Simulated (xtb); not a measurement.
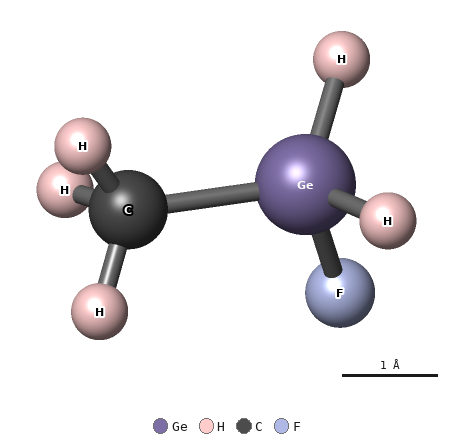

Figure 1. The starting structure (ball-and-stick view, seen at a tilt). Sticks mark near contacts. Bond lengths as drawn: C–Ge 1.92 Å, C–H 1.07 to 1.18 Å, F–Ge 1.75 Å and Ge–H 1.44 to 1.55 Å.

# Geometry relaxation, with input and output: CH5FGe (part 1 of 2)

CH5FGe, SMILES [H][Ge]([H])([CH3])[F], computed with GFN1-xTB (xtb 6.7.1 later snapshot).

Log
```
* xtb version 6.7.1
   ID    Z sym.   atoms
    1   32 Ge     1
    2    1 H      2, 3, 5-7
    3    6 C      4
    4    9 F      8

           -------------------------------------------------
          |                Calculation Setup                |
           -------------------------------------------------

          program call               : xtb -I detailed.inp --opt crude --gfn 1 -- struc.xyz
          coordinate file            : struc.xyz
          omp threads                :                     1

           -------------------------------------------------
          |                 G F N 1 - x T B                 |
           -------------------------------------------------

      * Hamiltonian:
        H0-scaling (s, p, d)           1.850000    2.250000    2.000000
        zeta-weighting                 0.000000
      * Dispersion:
        s8                             2.400000
        a1                             0.630000
        a2                             5.000000
        s9                             0.000000
      * Repulsion:
        kExp                           1.500000
        rExp                           1.000000
      * Coulomb:
        alpha                          2.000000
        third order                    atomic
        anisotropic                    false
      * Halogen bond correction:
        rad-scale                      1.300000
        damping                        0.440000

          ...................................................
          :                      SETUP                      :
          :.................................................:
          :  # basis functions                  28          :
          :  # atomic orbitals                  27          :
          :  # shells                           17          :
          :  # electrons                        20          :
          :  # halogen bonds                     0          :
          :  max. iterations                   250          :
          :  Hamiltonian                  GFN1-xTB          :
          :  restarted?                      false          :
          :  GBSA solvation                  false          :
          :  PC potential                    false          :
          :  electronic temp.          300.0000000     K    :
          :  accuracy                    1.0000000          :
          :  -> integral cutoff          0.2500000E+02      :
          :  -> integral neglect         0.1000000E-07      :
          :  -> SCF convergence          0.1000000E-05 Eh   :
          :  -> wf. convergence          0.2000000E-04 e    :
          :  Broyden damping             0.4000000          :
          :  net charge                          0          :
          :  unpaired electrons                  0          :
          ...................................................

 iter      E             dE          RMSdq      gap      omega  full diag
   1    -11.6225936 -0.116226E+02  0.607E+00    7.41       0.0  T
   2    -11.6378487 -0.152551E-01  0.364E+00    5.44       1.0  T
   3    -11.5769924  0.608563E-01  0.292E+00    7.78       1.0  T
   4    -11.6888126 -0.111820E+00  0.532E-01    6.74       1.0  T
   5    -11.6927123 -0.389973E-02  0.757E-02    6.44       1.0  T
   6    -11.6927756 -0.632766E-04  0.408E-02    6.49       1.0  T
   7    -11.6927892 -0.135805E-04  0.622E-03    6.48       5.7  T
   8    -11.6927896 -0.397959E-06  0.275E-03    6.47      12.9  T
   9    -11.6927897 -0.113817E-06  0.346E-04    6.48     102.2  T
  10    -11.6927897 -0.187932E-08  0.568E-05    6.48     622.8  T
  11    -11.6927897 -0.535518E-10  0.206E-06    6.48   17198.1  T

   *** convergence criteria satisfied after 11 iterations ***

         #    Occupation            Energy/Eh            Energy/eV
      -------------------------------------------------------------
         1        2.0000           -0.7888850             -21.4667
       ...           ...                  ...                  ...
         4        2.0000           -0.5401349             -14.6978
         5        2.0000           -0.5230586             -14.2331
         6        2.0000           -0.5085115             -13.8373
         7        2.0000           -0.5068035             -13.7908
         8        2.0000           -0.5010382             -13.6339
         9        2.0000           -0.4719045             -12.8412
        10        2.0000           -0.4646668             -12.6442 (HOMO)
        11                         -0.2266610              -6.1678 (LUMO)
        12                         -0.1967599              -5.3541
        13                         -0.1868377              -5.0841
        14                         -0.1741289              -4.7383
        15                         -0.1656128              -4.5066
       ...                                ...                  ...
        27                          0.5607511              15.2588
      -------------------------------------------------------------
                  HL-Gap            0.2380058 Eh            6.4765 eV
             Fermi-level           -0.3456639 Eh           -9.4060 eV

 SCC (total)                   0 d,  0 h,  0 min,  0.004 sec
 SCC setup                      ...        0 min,  0.000 sec (  1.566%)
 Dispersion                     ...        0 min,  0.000 sec (  0.663%)
 classical contributions        ...        0 min,  0.000 sec (  0.139%)
 integral evaluation            ...        0 min,  0.001 sec ( 21.655%)
 iterations                     ...        0 min,  0.001 sec ( 36.826%)
 molecular gradient             ...        0 min,  0.001 sec ( 36.533%)
 printout                       ...        0 min,  0.000 sec (  2.387%)

         :::::::::::::::::::::::::::::::::::::::::::::::::::::
         ::                     SUMMARY                     ::
         :::::::::::::::::::::::::::::::::::::::::::::::::::::
         :: total energy             -11.624990618174 Eh    ::
         :: gradient norm              0.086628005829 Eh/a0 ::
         :: HOMO-LUMO gap              6.476467219104 eV    ::
         ::.................................................::
         :: SCC energy               -11.692789671509 Eh    ::
         :: -> electrostatic           0.040108080841 Eh    ::
         :: repulsion energy           0.069503214539 Eh    ::
         :: dispersion energy         -0.001704161203 Eh    ::
         :: halogen bond corr.         0.000000000000 Eh    ::
         :: add. restraining           0.000000000000 Eh    ::
         :: total charge              -0.000000000000 e     ::
         :::::::::::::::::::::::::::::::::::::::::::::::::::::

      -----------------------------------------------------------
     |                   =====================                   |
     |                        A N C O P T                        |
     |                   =====================                   |
     |               Approximate Normal Coordinate               |
     |                Rational Function Optimizer                |
      -----------------------------------------------------------

          ...................................................
          :                      SETUP                      :
          :.................................................:
          :   optimization level             crude          :
          :   max. optcycles                   200          :
          :   ANC micro-cycles                  20          :
          :   degrees of freedom                18          :
          :.................................................:
          :   RF solver                   davidson          :
          :   write xtbopt.log                true          :
          :   linear?                        false          :
          :   energy convergence         0.5000000E-03 Eh   :
          :   grad. convergence          0.1000000E-01 Eh/α :
          :   maximum RF displ.          1.0000000          :
          :   Hlow (freq-cutoff)         0.1000000E-01      :
          :   Hmax (freq-cutoff)         5.0000000          :
          :   S6 in model hess.         20.0000000          :
          ...................................................

generating ANC from exact Hessian ...
Using Lindh-Hessian (1995)
 Shifting diagonal of input Hessian by    5.3259621491311693E-003
 Lowest  eigenvalues of input Hessian
    0.000000    0.000000    0.000000    0.000000    0.000000    0.000000
    0.010000    0.013629    0.017609    0.022430    0.026589    0.031488
    0.041269    0.049220    0.075659    0.089718    0.105732    0.218105
 Highest eigenvalues
    0.407850    0.586488    0.752821    0.890361    1.003663    1.089411

........................................................................
.............................. CYCLE    1 ..............................
........................................................................

 iter      E             dE          RMSdq      gap      omega  full diag
   1    -11.6927897 -0.116928E+02  0.299E-06    6.48       0.0  T
   2    -11.6927897  0.710543E-14  0.226E-06    6.48   15632.8  T
   3    -11.6927897 -0.117240E-12  0.713E-07    6.48   49575.4  T
     SCC iter.                  ...        0 min,  0.000 sec
     gradient                   ...        0 min,  0.001 sec
 * total energy  :   -11.6249906 Eh     change       -0.1243450E-13 Eh
   gradient norm :     0.0866280 Eh/α   predicted     0.0000000E+00 (-100.00%)
   displ. norm   :     0.3069584 α      lambda       -0.1580624E-01
   maximum displ.:     0.1541640 α      in ANC's #10, #9, #5, ...

........................................................................
.............................. CYCLE    2 ..............................
........................................................................

 iter      E             dE          RMSdq      gap      omega  full diag
   1    -11.7057272 -0.117057E+02  0.814E-02    6.59       0.0  T
   2    -11.7057469 -0.196577E-04  0.368E-02    6.58       1.0  T
   3    -11.7057433  0.363962E-05  0.242E-02    6.59       1.5  T
   4    -11.7057502 -0.692999E-05  0.915E-03    6.58       3.9  T
   5    -11.7057503 -0.115152E-06  0.118E-03    6.58      30.1  T
   6    -11.7057503 -0.454079E-08  0.251E-04    6.58     140.9  T
   7    -11.7057503 -0.214097E-09  0.393E-05    6.58     898.9  T
   8    -11.7057503 -0.469136E-11  0.385E-06    6.58    9171.8  T
     SCC iter.                  ...        0 min,  0.001 sec
     gradient                   ...        0 min,  0.001 sec
 * total energy  :   -11.6346711 Eh     change       -0.9680515E-02 Eh
   gradient norm :     0.0295711 Eh/α   predicted    -0.8647775E-02 ( -10.67%)
   displ. norm   :     0.1170011 α      lambda       -0.2107994E-02
   maximum displ.:     0.0554842 α      in ANC's #3, #5, #1, ...

........................................................................
.............................. CYCLE    3 ..............................
........................................................................

 iter      E             dE          RMSdq      gap      omega  full diag
   1    -11.7128731 -0.117129E+02  0.772E-02    6.57       0.0  T
   2    -11.7128794 -0.634798E-05  0.355E-02    6.53       1.0  T
   3    -11.7128768  0.261980E-05  0.334E-02    6.57       1.1  T
   4    -11.7128925 -0.156855E-04  0.619E-03    6.55       5.7  T
   5    -11.7128925 -0.257362E-07  0.109E-03    6.55      32.5  T
   6    -11.7128925 -0.524686E-08  0.228E-04    6.55     155.0  T
   7    -11.7128925 -0.323455E-09  0.265E-05    6.55    1331.9  T
   8    -11.7128925 -0.178524E-11  0.285E-06    6.55   12424.9  T
     SCC iter.                  ...        0 min,  0.001 sec
     gradient                   ...        0 min,  0.001 sec
 * total energy  :   -11.6354799 Eh     change       -0.8087712E-03 Eh
   gradient norm :     0.0095199 Eh/α   predicted    -0.1068425E-02 (  32.10%)
   displ. norm   :     0.0437438 α      lambda       -0.2095470E-03
   maximum displ.:     0.0236915 α      in ANC's #1, #9, #7, ...

........................................................................
.............................. CYCLE    4 ..............................
........................................................................

 iter      E             dE          RMSdq      gap      omega  full diag
   1    -11.7117192 -0.117117E+02  0.181E-02    6.54       0.0  T
   2    -11.7117198 -0.610929E-06  0.132E-02    6.56       2.7  T
   3    -11.7117230 -0.317703E-05  0.426E-03    6.55       8.3  T
   4    -11.7117232 -0.215122E-06  0.771E-04    6.55      45.9  T
   5    -11.7117232  0.562499E-09  0.414E-04    6.55      85.4  T
   6    -11.7117232 -0.743258E-09  0.968E-05    6.55     365.1  T
   7    -11.7117232 -0.646327E-10  0.885E-06    6.55    3992.8  T
     SCC iter.                  ...        0 min,  0.001 sec
     gradient                   ...        0 min,  0.001 sec
 * total energy  :   -11.6355833 Eh     change       -0.1033634E-03 Eh
   gradient norm :     0.0017416 Eh/α   predicted    -0.1049754E-03 (   1.56%)
   displ. norm   :     0.0261512 α      lambda       -0.1112624E-04
   maximum displ.:     0.0171420 α      in ANC's #6, #1, #3, ...

   *** GEOMETRY OPTIMIZATION CONVERGED AFTER 4 ITERATIONS ***

------------------------------------------------------------------------
 total energy gain   :        -0.0105926 Eh       -6.6470 kcal/mol
 total RMSD          :         0.1312382 a0        0.0694 Å
 total power (kW/mol):        -6.9527491 (step)-2313.1245 (real)
------------------------------------------------------------------------

 ANCopt (total)                0 d,  0 h,  0 min,  0.012 sec
 optimizer setup                ...        0 min,  0.000 sec (  0.376%)
 model hessian                  ...        0 min,  0.000 sec (  2.817%)
 ANC generation                 ...        0 min,  0.000 sec (  0.577%)
 coordinate transformation      ...        0 min,  0.000 sec (  0.158%)
 single point calculation       ...        0 min,  0.011 sec ( 91.782%)
 optimization log               ...        0 min,  0.000 sec (  1.786%)
 hessian update                 ...        0 min,  0.000 sec (  0.086%)
 rational function              ...        0 min,  0.000 sec (  1.583%)

================
 final structure:
================
```

Timing: the xtb run behind this (8 atoms in its input) took 0.03 s of wall time on one thread of Arm Neoverse V2. The command was `xtb -I detailed.inp --opt crude --gfn 1 -- struc.xyz > xtb.out`. The host was shared with other jobs.
